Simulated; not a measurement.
Geometry relaxation, with input and output: C6HF5 (charge −1)

System: C6HF5, charge −1, multiplicity 2.
Method: UKS PBE0-D4/def2-SVPD.

Figures and captions count atoms from 1; the log counts them from 0 in places.

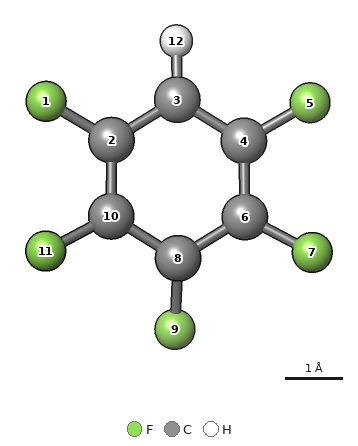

Fig. 1: The input geometry (ball-and-stick view, seen on its broad side; atoms are numbered from 1 in the order of the input). Bond lengths as drawn: C–C 1.37 to 1.41 Å, C–F 1.36 to 1.42 Å and C–H 1.08 Å.

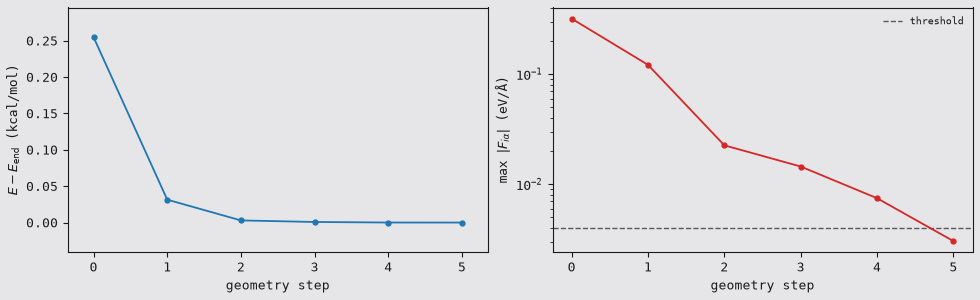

Fig. 2: Progress of the relaxation, step by step (the first geometry is step 0 here and step 1 in the log).

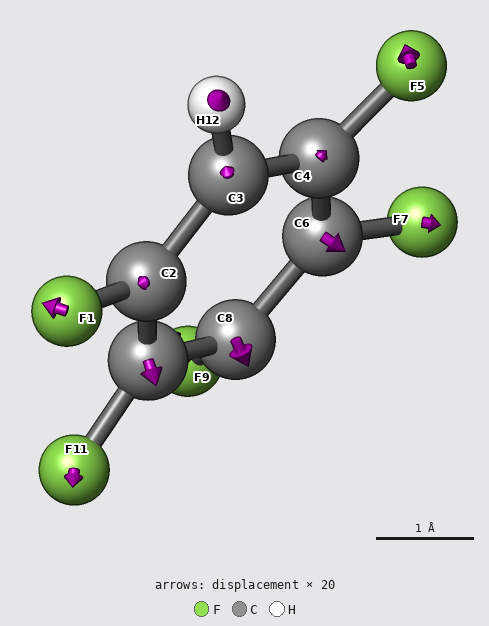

Fig. 3: The starting structure with the displacements as pink arrows, magnified 20 times (ball-and-stick view, seen at a tilt). The two geometries are laid on each other by the best rigid fit. F9 moves most after the best rigid fit: 0.026 Å. By element the largest moves are F 0.026 Å, C 0.017 Å, H 0.015 Å. Among the contacts that change: C6–C8 1.407 → 1.415 Å, C2–C10 1.367 → 1.375 Å, C2–C3 1.395 → 1.402 Å, C3–H12 1.082 → 1.089 Å. The energy falls by 0.25 kcal/mol in 5 geometry steps. The largest force component goes from 0.32 to 0.003 eV/Å. (Atoms are counted from 1 in the order of the input.)

The input that produced these results follows, with the program's output.

**The input**
```yaml
crystal:
  periodic: [false, false, false]
  atoms:
    - { symbol: F, position_ang: [2.66138422, -1.08068718, 0.13497235] }
    - { symbol: C, position_ang: [1.36593924, -0.67707504, 0.02594719] }
    - { symbol: C, position_ang: [0.37695995, -1.65632769, -0.0698966] }
    - { symbol: C, position_ang: [-0.94010353, -1.20040862, -0.00908887] }
    - { symbol: F, position_ang: [-1.93708885, -2.12427707, 0.06511891] }
    - { symbol: C, position_ang: [-1.25431637, 0.12839719, 0.05589202] }
    - { symbol: F, position_ang: [-2.55745945, 0.4907959, 0.25070517] }
    - { symbol: C, position_ang: [-0.25503978, 1.11789849, 0.08802793] }
    - { symbol: F, position_ang: [-0.51339482, 2.3053676, -0.64300363] }
    - { symbol: C, position_ang: [1.07389733, 0.65676265, 0.09128768] }
    - { symbol: F, position_ang: [2.08680743, 1.54480198, 0.32131136] }
    - { symbol: H, position_ang: [0.61496461, -2.69120821, -0.27711352] }
magnetization:
  spin_polarized: true
  initial_magnetization: 1
total_charge: -1
basis:
  gaussian: { orbitals: def2-SVPD }
hamiltonian:
  xc: pbe0
  dispersion: d4
relax:
  f_tol: 0.004
  max_steps: 80
```

Run as:
```bash
dft run input.yaml --threads 8 --pin off --max-ram 22528MiB --backend cpu --events-out ev --progress --plain --runs-dir out
```

**Output**
```
The last accepted step is kept in [file] (removed where the run ends without a failure and the disk answers)
Engine: dft, aarch64-unknown-linux-gnu
Functional definition: PBE0
  parameter a = 0.25
  parameter kappa = 0.804
  parameter beta = 0.06672455060314922
  exchange = (1 - a)*pbe_x(kappa = kappa, mu = beta*pi^2/3) + a*exact_x
  correlation = pbe_c(beta = beta)
2003 factors; their error is unknown
mean field evaluation 1: about -19784.7285 eV, gradient 2.5e1 eV
mean field evaluation 2: about -19784.1061 eV, gradient 2.6e1 eV
mean field evaluation 4: about -19787.4466 eV, gradient 2.6e0 eV
mean field evaluation 8: about -19787.4778 eV, gradient 1.4e-1 eV
mean field evaluation 16: about -19787.5150 eV, gradient 2.2e-3 eV
mean field -19787.51496683 eV, -727.1777625717 hartree, gradient 2.4e-5 eV, S^2 0.760796; 0 other end points of the search recorded, 0 dependent functions left out
the calculation of the forces begins
reference -19787.51500934 eV, -727.1777641337 hartree; 42, 41 occupied and 201, 202 virtual orbitals, 2003 factors
relax step   1: F+E_penalty+E_count = -19787.83468330 eV  Δ(F+E_penalty+E_count) = +0.000e0 eV  max|allowed force component| = 3.200e-1 eV/Å  Δτ_max = 0.0000 Å  (42 SCF iters, accepted)
these checks for a lower state are left out or cut short: starts, cluster_reference, orbital_swaps, neighbouring_geometries, increment
2003 factors; their error is unknown
mean field -19787.52536233 eV, -727.1781445993 hartree, gradient 1.3e-5 eV, S^2 0.761119; 0 other end points of the search recorded, 0 dependent functions left out
the calculation of the forces begins
reference -19787.52540487 eV, -727.1781461624 hartree; 42, 41 occupied and 201, 202 virtual orbitals, 2003 factors
relax step   2: F+E_penalty+E_count = -19787.84437079 eV  Δ(F+E_penalty+E_count) = -9.687e-3 eV  max|allowed force component| = 1.217e-1 eV/Å  Δτ_max = 0.0126 Å  (44 SCF iters, accepted)
these checks for a lower state are left out or cut short: starts, cluster_reference, orbital_swaps, neighbouring_geometries, increment
2003 factors; their error is unknown
mean field evaluation 32: about -19787.4912 eV, gradient 1.2e0 eV
mean field -19787.52686511 eV, -727.1781998254 hartree, gradient 1.3e-5 eV, S^2 0.761332; 0 other end points of the search recorded, 0 dependent functions left out
the calculation of the forces begins
reference -19787.52690764 eV, -727.1782013881 hartree; 42, 41 occupied and 201, 202 virtual orbitals, 2003 factors
relax step   3: F+E_penalty+E_count = -19787.84560836 eV  Δ(F+E_penalty+E_count) = -1.238e-3 eV  max|allowed force component| = 2.260e-2 eV/Å  Δτ_max = 0.0110 Å  (45 SCF iters, accepted)
these checks for a lower state are left out or cut short: starts, cluster_reference, orbital_swaps, neighbouring_geometries, increment
2003 factors; their error is unknown
mean field -19787.52694708 eV, -727.1782028378 hartree, gradient 1.1e-5 eV, S^2 0.761380; 0 other end points of the search recorded, 0 dependent functions left out
the calculation of the forces begins
reference -19787.52698959 eV, -727.1782043999 hartree; 42, 41 occupied and 201, 202 virtual orbitals, 2003 factors
relax step   4: F+E_penalty+E_count = -19787.84570071 eV  Δ(F+E_penalty+E_count) = -9.235e-5 eV  max|allowed force component| = 1.450e-2 eV/Å  Δτ_max = 0.0023 Å  (45 SCF iters, accepted)
these checks for a lower state are left out or cut short: starts, cluster_reference, orbital_swaps, neighbouring_geometries, increment
2003 factors; their error is unknown
mean field -19787.52695941 eV, -727.1782032908 hartree, gradient 1.1e-5 eV, S^2 0.761414; 0 other end points of the search recorded, 0 dependent functions left out
the calculation of the forces begins
reference -19787.52700190 eV, -727.1782048522 hartree; 42, 41 occupied and 201, 202 virtual orbitals, 2003 factors
relax step   5: F+E_penalty+E_count = -19787.84573399 eV  Δ(F+E_penalty+E_count) = -3.328e-5 eV  max|allowed force component| = 7.472e-3 eV/Å  Δτ_max = 0.0022 Å  (45 SCF iters, accepted)
these checks for a lower state are left out or cut short: starts, cluster_reference, orbital_swaps, neighbouring_geometries, increment
2003 factors; their error is unknown
mean field -19787.52695430 eV, -727.1782031030 hartree, gradient 8.8e-6 eV, S^2 0.761422; 0 other end points of the search recorded, 0 dependent functions left out
the calculation of the forces begins
reference -19787.52699678 eV, -727.1782046643 hartree; 42, 41 occupied and 201, 202 virtual orbitals, 2003 factors
relax step   6: F+E_penalty+E_count = -19787.84573615 eV  Δ(F+E_penalty+E_count) = -2.160e-6 eV  max|allowed force component| = 3.047e-3 eV/Å  Δτ_max = 0.0007 Å  (36 SCF iters, accepted)
2003 factors; their error is unknown
mean field evaluation 64: about -19787.4580 eV, gradient 2.7e0 eV
mean field -19787.52695430 eV, -727.1782031030 hartree, gradient 9.2e-6 eV, S^2 0.761422; 1 other end points of the search recorded, 0 dependent functions left out
the calculation of the forces begins
reference -19787.52699678 eV, -727.1782046643 hartree; 42, 41 occupied and 201, 202 virtual orbitals, 2003 factors
Total energy: -19787.84577863 eV, -727.1899196812 hartree
Atom 0 at     2.667870    -1.079038     0.122506 Å, force     0.000010    -0.000105    -0.000974 eV/Å
Atom 1 at     1.371831    -0.677533     0.025618 Å, force     0.000744    -0.000254     0.002971 eV/Å
Atom 2 at     0.378308    -1.662117    -0.072339 Å, force    -0.000042     0.000407    -0.002171 eV/Å
Atom 3 at    -0.945212    -1.203369    -0.009601 Å, force    -0.000649    -0.000537     0.003035 eV/Å
Atom 4 at    -1.943274    -2.125503     0.052428 Å, force     0.000038    -0.000115    -0.000996 eV/Å
Atom 5 at    -1.260628     0.132260     0.068437 Å, force    -0.000977     0.002095     0.000448 eV/Å
Atom 6 at    -2.564906     0.491037     0.257587 Å, force     0.000667    -0.000568    -0.000338 eV/Å
Atom 7 at    -0.258165     1.130989     0.098645 Å, force     0.000430    -0.001797    -0.003047 eV/Å
Atom 8 at    -0.512168     2.301618    -0.668854 Å, force    -0.000025     0.000057     0.001012 eV/Å
Atom 9 at     1.077560     0.662895     0.103971 Å, force    -0.000031     0.002291     0.000495 eV/Å
Atom 10 at     2.093225     1.548165     0.328376 Å, force    -0.000326    -0.000775    -0.000349 eV/Å
Atom 11 at     0.618109    -2.705363    -0.272615 Å, force     0.000162    -0.000701    -0.000086 eV/Å
Dipole moment:     0.107727    -0.474017    -0.009989 e Å
```

**Trajectory as extended XYZ (Å, eV, eV/Å), 6 frames, from step=1 to step=6**
```
12
Properties=species:S:1:pos:R:3:forces:R:3 step=1 energy=-19787.83468
F     2.6614   -1.0807    0.1350    0.0226   0.0022  -0.0056
C     1.3659   -0.6771    0.0259    0.3151  -0.1516  -0.0247
C     0.3770   -1.6563   -0.0699    0.0259  -0.1161   0.0157
C    -0.9401   -1.2004   -0.0091   -0.2181  -0.2731  -0.0329
F    -1.9371   -2.1243    0.0651   -0.0206  -0.0073  -0.0063
C    -1.2543    0.1284    0.0559   -0.3200   0.1517   0.0456
F    -2.5575    0.4908    0.2507   -0.0384   0.0027   0.0079
C    -0.2550    1.1179    0.0880   -0.0722   0.3171   0.0463
F    -0.5134    2.3054   -0.6430   -0.0094   0.0454  -0.0668
C     1.0739    0.6568    0.0913    0.2216   0.2752   0.0538
F     2.0868    1.5448    0.3213    0.0329   0.0185   0.0089
H     0.6150   -2.6912   -0.2771    0.0607  -0.2646  -0.0419
12
Properties=species:S:1:pos:R:3:forces:R:3 step=2 energy=-19787.84437
F     2.6665   -1.0804    0.1305   -0.0136   0.0082  -0.0071
C     1.3703   -0.6777    0.0254    0.1113  -0.0372   0.0022
C     0.3780   -1.6609   -0.0707    0.0097  -0.0423  -0.0089
C    -0.9438   -1.2028   -0.0098   -0.0846  -0.0818  -0.0006
F    -1.9417   -2.1262    0.0605    0.0091   0.0134  -0.0068
C    -1.2592    0.1311    0.0618   -0.1122   0.0160   0.0102
F    -2.5632    0.4925    0.2553    0.0133  -0.0087   0.0000
C    -0.2567    1.1250    0.0906   -0.0281   0.1217   0.0420
F    -0.5131    2.3048   -0.6556   -0.0046   0.0226  -0.0386
C     1.0770    0.6613    0.0973    0.0940   0.0630   0.0134
F     2.0911    1.5488    0.3261   -0.0083  -0.0138  -0.0004
H     0.6173   -2.7015   -0.2775    0.0140  -0.0612  -0.0053
12
Properties=species:S:1:pos:R:3:forces:R:3 step=3 energy=-19787.84561
F     2.6684   -1.0797    0.1261   -0.0177   0.0065  -0.0025
C     1.3720   -0.6776    0.0263    0.0160  -0.0054  -0.0027
C     0.3784   -1.6624   -0.0718   -0.0002   0.0011  -0.0028
C    -0.9454   -1.2035   -0.0089   -0.0121  -0.0119  -0.0032
F    -1.9435   -2.1264    0.0561    0.0133   0.0136  -0.0020
C    -1.2612    0.1322    0.0662   -0.0079  -0.0103   0.0047
F    -2.5654    0.4922    0.2584    0.0175  -0.0065  -0.0036
C    -0.2578    1.1295    0.0943   -0.0013   0.0046   0.0226
F    -0.5123    2.3020   -0.6662   -0.0040   0.0190  -0.0180
C     1.0782    0.6631    0.1017    0.0115  -0.0058   0.0050
F     2.0931    1.5494    0.3292   -0.0129  -0.0135  -0.0041
H     0.6181   -2.7050   -0.2774   -0.0021   0.0087   0.0065
12
Properties=species:S:1:pos:R:3:forces:R:3 step=4 energy=-19787.84570
F     2.6681   -1.0794    0.1243   -0.0058   0.0026  -0.0018
C     1.3720   -0.6775    0.0258    0.0034  -0.0013   0.0031
C     0.3783   -1.6623   -0.0719   -0.0005   0.0028  -0.0058
C    -0.9454   -1.2034   -0.0094   -0.0026  -0.0026   0.0031
F    -1.9434   -2.1259    0.0543    0.0041   0.0049  -0.0017
C    -1.2611    0.1323    0.0674    0.0058  -0.0023  -0.0002
F    -2.5652    0.4916    0.2583    0.0061  -0.0029  -0.0020
C    -0.2580    1.1305    0.0962    0.0023  -0.0114   0.0145
F    -0.5122    2.3017   -0.6677   -0.0028   0.0133  -0.0109
C     1.0780    0.6631    0.1029   -0.0042  -0.0045  -0.0003
F     2.0932    1.5488    0.3291   -0.0042  -0.0053  -0.0021
H     0.6181   -2.7053   -0.2751   -0.0016   0.0068   0.0039
12
Properties=species:S:1:pos:R:3:forces:R:3 step=5 energy=-19787.84573
F     2.6680   -1.0791    0.1223    0.0000  -0.0001   0.0014
C     1.3718   -0.6776    0.0263   -0.0007  -0.0006  -0.0047
C     0.3783   -1.6622   -0.0722   -0.0005   0.0019   0.0033
C    -0.9452   -1.2034   -0.0089    0.0011  -0.0003  -0.0048
F    -1.9433   -2.1256    0.0522    0.0000   0.0000   0.0015
C    -1.2607    0.1322    0.0686    0.0047   0.0035   0.0000
F    -2.5649    0.4911    0.2574   -0.0020   0.0002   0.0006
C    -0.2582    1.1311    0.0984    0.0017  -0.0075   0.0030
F    -0.5122    2.3016   -0.6689    0.0000   0.0003  -0.0013
C     1.0776    0.6629    0.1041   -0.0057   0.0012  -0.0002
F     2.0932    1.5482    0.3282    0.0017   0.0010   0.0007
H     0.6181   -2.7053   -0.2732   -0.0001   0.0004   0.0004
12
Properties=species:S:1:pos:R:3:forces:R:3 step=6 energy=-19787.84574
F     2.6679   -1.0790    0.1225    0.0000  -0.0001  -0.0010
C     1.3718   -0.6775    0.0256    0.0007  -0.0003   0.0030
C     0.3783   -1.6621   -0.0723    0.0000   0.0004  -0.0022
C    -0.9452   -1.2034   -0.0096   -0.0006  -0.0005   0.0030
F    -1.9433   -2.1255    0.0524    0.0000  -0.0001  -0.0010
C    -1.2606    0.1323    0.0684   -0.0010   0.0021   0.0004
F    -2.5649    0.4910    0.2576    0.0007  -0.0006  -0.0003
C    -0.2582    1.1310    0.0986    0.0004  -0.0018  -0.0030
F    -0.5122    2.3016   -0.6689    0.0000   0.0001   0.0010
C     1.0776    0.6629    0.1040    0.0000   0.0023   0.0005
F     2.0932    1.5482    0.3284   -0.0003  -0.0008  -0.0003
H     0.6181   -2.7054   -0.2726    0.0002  -0.0007  -0.0001
```

**Summary**

```json
{"quantity": "outcome", "value": "converged"}
{"quantity": "total energy", "value": "−19787.8458 eV"}
{"quantity": "mean-field energy", "value": "−19787.5270 eV"}
{"quantity": "⟨S²⟩", "value": "0.761"}
{"quantity": "SCF solution under orbital rotations", "value": "stable"}
{"quantity": "largest force (length of the vector) at the end", "value": "0.004 eV/Å"}
{"quantity": "hardware", "value": "8 threads of Arm Neoverse V1, 24 GiB of memory available, shared host"}
{"quantity": "wall time", "value": "57 s (CPU time 7.2 min)"}
{"quantity": "peak memory", "value": "1.3 GiB"}
```
